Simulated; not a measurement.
```sh
dft run in.yaml --threads 2 --pin off --events-out ev --progress --plain --max-ram 4352MiB
```

```yaml
crystal:
  periodic: [false, false, false]
  atoms:
    - {symbol: Al, position_ang: [-0.320815, -0.016593, -0.698746]}
    - {symbol: S, position_ang: [-0.589652, 1.096757, 1.074911]}
    - {symbol: Al, position_ang: [1.166857, -0.303041, 1.504694]}
    - {symbol: H, position_ang: [-0.927081, -0.167714, -2.135583]}
    - {symbol: H, position_ang: [0.838156, -1.600806, 2.349268]}
    - {symbol: H, position_ang: [2.611775, 0.336478, 1.412774]}
    - {symbol: H, position_ang: [0.968099, -0.984754, -0.275191]}
basis:
  gaussian: {orbitals: def2-TZVPP}
hamiltonian: {xc: {name: B3LYP}, dispersion: d4}
```

Work out the structure from the coordinates.

Formula Al₂H₄S. The point group is Cs. Coordination, clear cases only: 1 Al trigonal planar; 1 S bent.

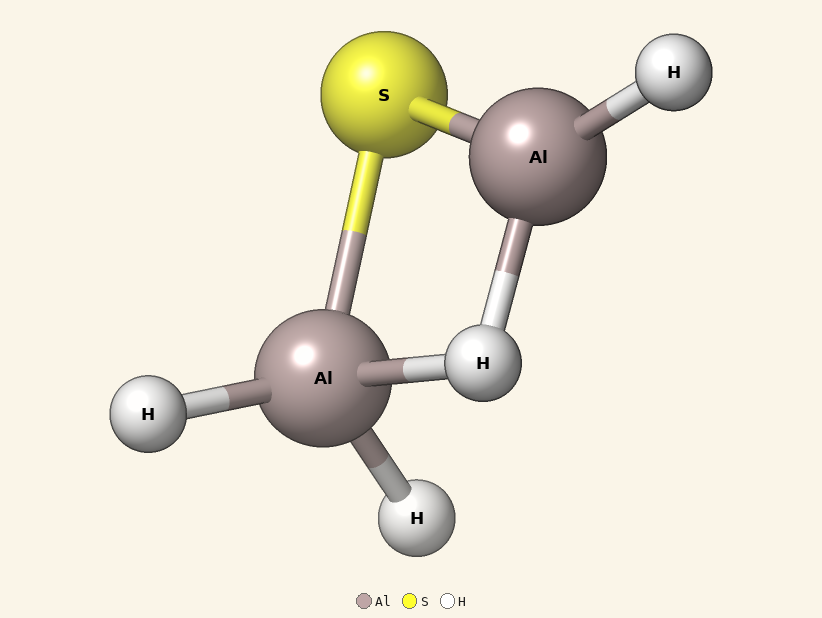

The B3LYP-D4/def2-TZVPP run behind this (7 atoms in its input) took 2.3 s of wall time on 2 threads of Arm Neoverse V2. The host was shared, and the program was a development build.
